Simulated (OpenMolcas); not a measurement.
**Exact exchange and the HOMO–LUMO gap of C2H2Cl2**

C2H2Cl2 has 6 atoms, charge 0, and is taken as a singlet. As SMILES, `Cl/C=C/Cl`. The coordinates come from a PBE0-D4/def2-TZVP relaxation.

The HOMO–LUMO gap y, in eV, basis def2-SVPD; a is the functional's share of exact exchange. Programs: OpenMolcas 26.06.

| functional | program | a | y (eV) |
| --- | --- | --- | --- |
| revPBE | OpenMolcas | 0 | 4.64 |
| r2SCAN | OpenMolcas | 0 | 5.03 |
| B3LYP | OpenMolcas | 0.2 | ? |
| PBE0 | OpenMolcas | 0.25 | 6.74 |
| BHLYP | OpenMolcas | 0.5 | 8.84 |

Question: Fit y = c + s·a to the known rows and predict B3LYP.

Answer: 
1. Means of the 4 rows: a = 0.1875, y = 6.312.
2. Σ(Δa)² = 0.17188, Σ(Δa·Δy) = 1.3706, so the slope is 1.3706/0.17188 = 7.9742.
3. Intercept: 6.312 − (7.9742) × 0.1875 = 4.817. The largest residual of the fit is 0.21.
4. B3LYP: 4.817 + (7.9742) × 0.2 = 6.41 eV.

The run gave 6.28 eV, so the prediction is off by +0.13 eV, within the scatter of the fit. Exact exchange lowers occupied levels and raises empty ones. The rows mix families of semi-local functionals, which the line can't see.

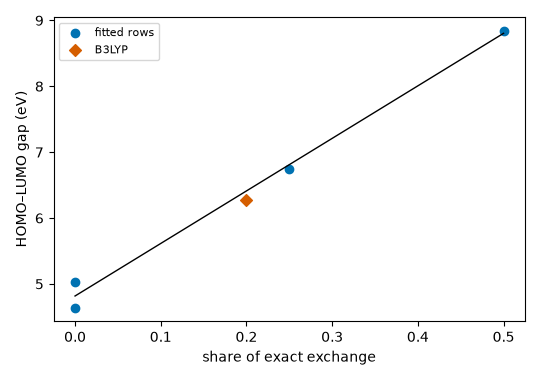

The fitted line, with the withheld row.

Run times: 5 timed runs behind this (inputs of 6 atoms) took 33 to 52 s of wall time each (median 34 s), on one thread of Arm Neoverse V2. Launch command of the longest: `pymolcas job.input > job.log`. The hosts were shared with other jobs, which can slow a run.
